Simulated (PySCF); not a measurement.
# CH₁₁FOSi₄ (SMILES F[SiH2][SiH2]O[SiH2]C[SiH3]): what the fields show

```xyz
18

F    -3.6892    2.2928    0.0639
Si   -2.1564    1.7702   -0.0096
Si   -2.2812   -0.4801   -0.4335
O    -0.7378   -0.9752   -0.4834
Si    0.6024   -1.8811   -0.5512
C     2.0146   -0.7379   -1.0877
Si    2.2708    0.8012   -0.0057
H    -1.6205    2.2138    1.2795
H    -1.5897    2.6420   -1.0423
H    -2.9530   -1.2960    0.5898
H    -2.8760   -0.8554   -1.7259
H     0.3642   -2.9506   -1.5239
H     0.8030   -2.4235    0.7927
H     2.9360   -1.3196   -1.1046
H     1.8427   -0.4163   -2.1158
H     2.5955    0.4016    1.3672
H     3.3957    1.5766   -0.5464
H     1.0704    1.6436   -0.0043
```

Geometry: GFN2-xTB.

Method: PySCF 2.14.0, PBE0/pcSseg-1, SCF density, gas phase, non-relativistic.

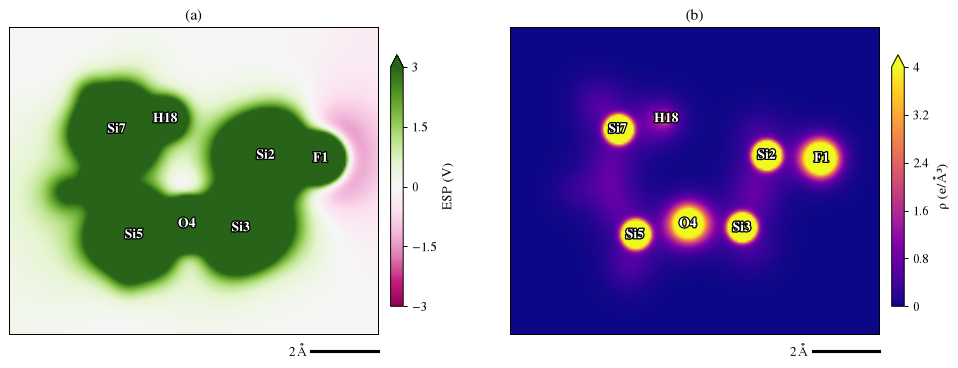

Figure 1. (a) electrostatic potential; (b) total electron density on the plane of atoms Si2, Si3 and O4.

Question: What do the fields say about this system?

Answer: The section cuts through F, Si, O and H sites. Si–O (1.62 Å): ρ at the midpoint is about 1.1 e/Å³. Si–F (1.62 Å): ρ at the midpoint is about 1 e/Å³. Si–Si (2.29 Å): the density is about 0.73 e/Å³ at the midpoint. Si–H (1.47 Å): the density is about 0.8 e/Å³ at the midpoint. In this plane, outside the dense part of the molecule, the potential is most negative (−1.4 V) near F1.

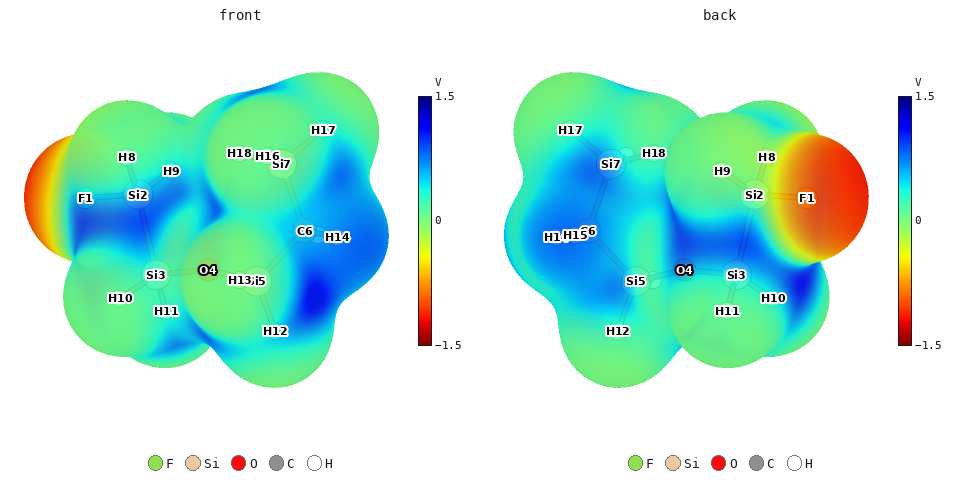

Figure 2. The molecular electrostatic potential painted on the density surface at 0.001 e/bohr³, seen from the front and from behind; the colour scale runs from red (negative) to blue (positive).

Question: Which sites attract a positive test charge, and which a negative one?

Answer: A positive charge is drawn to the negative regions and a negative charge to the positive ones. The most negative region (about −1.1 V) lies over F1, the most positive (about +1.1 V) over Si3 and Si5.

Question: What dipole moment does the calculation give?

Answer: Its dipole moment is 2.52 D.

The PBE0/pcSseg-1 NMR shielding run behind this (18 atoms in its input) took 86 s of wall time on one thread of Arm Neoverse N1, with a peak memory of 0.92 GiB. The host was shared, so the time is rough.
